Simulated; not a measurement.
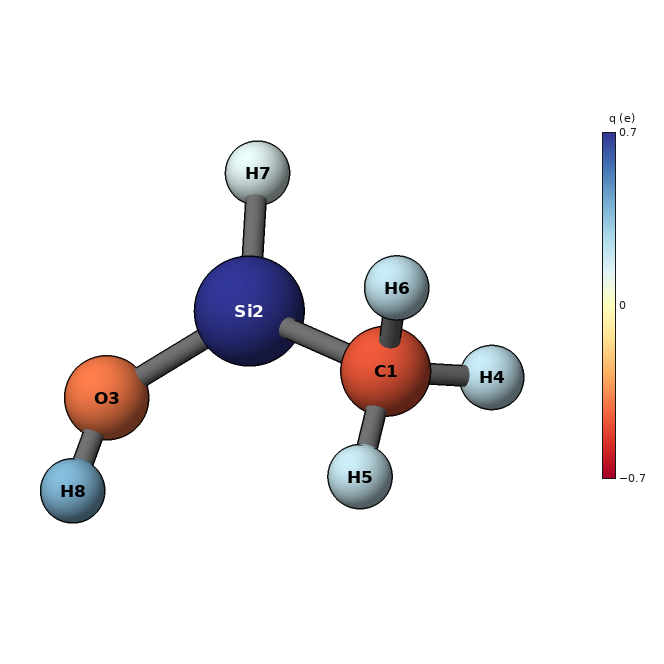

Atoms are coloured by their Mulliken charges. State: charge +1, singlet. Computed geometry: PBE0-D4/def2-TZVP optimisation. No frequency run is at hand to confirm it as a minimum. Level of theory: RKS PBE0-D4/def2-TZVP.

Give the Mulliken charges atom by atom.

| atom | value (e) |
| --- | --- |
| C1 | −0.47 |
| Si2 | 0.70 |
| O3 | −0.39 |
| H4 | 0.22 |
| H5 | 0.20 |
| H6 | 0.22 |
| H7 | 0.13 |
| H8 | 0.39 |

Mulliken values depend strongly on the basis set and can even reverse the polarity of a bond.

Timing: the PBE0-D4/def2-TZVP run behind this (8 atoms in its input) took 16 s of wall time on 2 threads of Arm Neoverse V2. The host was shared with other jobs. The program was a development build.
